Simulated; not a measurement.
## AlP(100) slab, H on both faces (108 atoms): a reference run and its variants

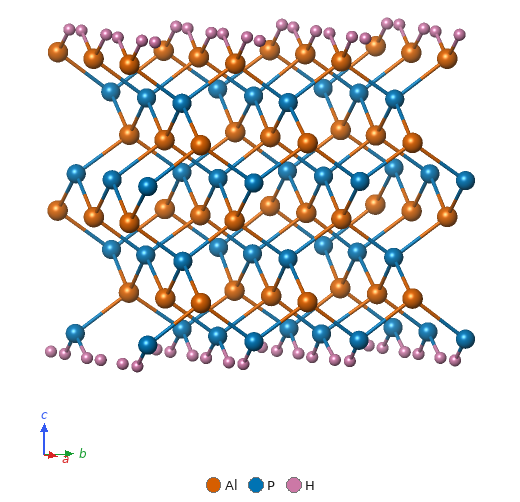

The cell (aluminium orange, phosphorus blue, hydrogen pink). Bonds to atoms that aren't drawn are left out. Some periodic images of atoms are drawn too.

The cell holds 108 atoms: 36 Al, 36 P and 36 H. Cell: a = 11.589 Å, b = 11.589 Å, c = 21.292 Å, α = 90.0°, β = 90.0°, γ = 90.0°. It derives from AlP (zinc-blende). Zinc-blende AlP (a = 5.463 Å), (100) slab of 8 atomic planes, 3 x 3 surface cells, H on the broken bonds of both faces, 10 Å of vacuum; displaced by a Gaussian of 0.02 Å. Regions: slab, 72 atoms (36 Al and 36 P); hydrogen, 36 atoms (36 H). Vacuum lies along c.

Geometry: as built.

Reference run: Kohn-Sham DFT, PBE, PAW (set soft_2), plane waves, cutoff 420 eV, Γ point, gaussian smearing of 0.05 eV.

```
r.m.s. force component                           : 0.4463 eV/Å
spacing of highest filled and lowest empty level : 0.018 eV
SCF cycles                                       : 30
time                                             : 23 s on 4 threads of Intel Xeon 6975P-C (Granite Rapids), shared host
```

**Question.** The same geometry is run again with each of these changes. How far do the results move, and how long does each run take?
- cutoff 300 eV
- spin polarised
- isolated slab (cell lengthened by the program)
- k-mesh 2×2×1
- dispersion D3(BJ)
- support functions high
- cutoff 600 eV

Differences are against the plane-wave reference (Kohn-Sham DFT, PBE, PAW (set soft_2), plane waves), whose r.m.s. force component is 0.446 eV/Å. Energies are set beside the reference only for runs with its functional, potentials and electron count. Times are for 4 threads of Intel Xeon 6975P-C (Granite Rapids), shared host. The reference's time includes ELF and grids, which some other runs skip.

| run | Δ force, r.m.s. (meV/Å) | share of r.m.s. force (%) | Δ energy (meV/atom) | cycles | time | host memory (GiB) |
| --- | --- | --- | --- | --- | --- | --- |
| reference | - | - | - | 30 | 23 s | 2.7 |
| cutoff 300 eV | 17.8 | 4.00 | 31.2 | 29 | 15 s | 1.8 |
| spin polarised | 30.5 | 6.83 | -3.03 | 44 | 58 s | 4.4 |
| isolated slab (cell lengthened by the program) | 33.3 | 7.46 | 3.24 | 27 | 54 s | 5.4 |
| k-mesh 2×2×1 | 86.3 | 19.3 | -38.3 | 16 | 71 s | 5.7 |
| dispersion D3(BJ) | 27.4 | 6.13 | - | 30 | 23 s | 2.7 |
| support functions high | 1.35 | 0.301 | -1.21 | 62 | 11 min | 7.3 |
| cutoff 600 eV | 1.07 | 0.24 | -0.972 | 30 | 38 s | 4.3 |

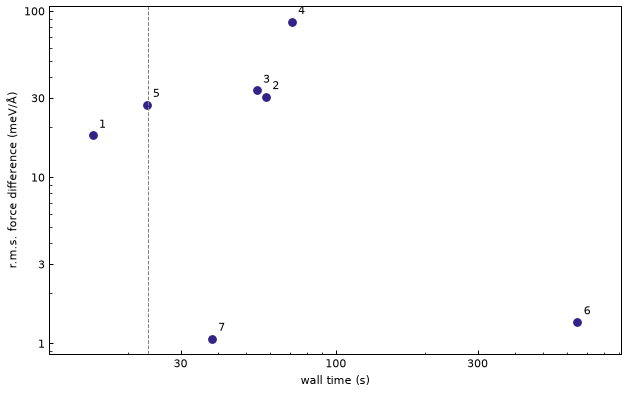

Force difference from the reference against wall time; the dashed line marks the reference's time. Points: 1 cutoff 300 eV; 2 spin polarised; 3 isolated slab (cell lengthened by the program); 4 k-mesh 2×2×1; 5 dispersion D3(BJ); 6 support functions high; 7 cutoff 600 eV.

Among the changes of functional, dispersion, potentials or spin set against this reference, spin polarised moves the forces most, by 30 meV/Å r.m.s. (6.8 %). Among numerical settings the force difference runs from 1.1 meV/Å (cutoff 600 eV) to 86 meV/Å (k-mesh 2×2×1). The tighter setting k-mesh 2×2×1 moves forces by 19 %, so the reference isn't converged in that respect. At 108 atoms the run with support functions high takes roughly 28 times the time of plane waves (whose run also made extra analyses, so the like-for-like ratio is larger), in 62 SCF cycles against 30. Differences between support functions and plane waves include what basis error the plane-wave run still has. The slab bears a dipole and has periodic images along its normal, so a spurious field crosses the vacuum.

[Logs are printed without paths, hosts, clocks, repeated set-up lines and the standing remarks that a program may print on its own settings, such as how far it seeks lower states.]

[Hosts, paths, dates, database ids (printed as entryN), source tags and the programs' standing remarks are cut or masked in the printed files.]
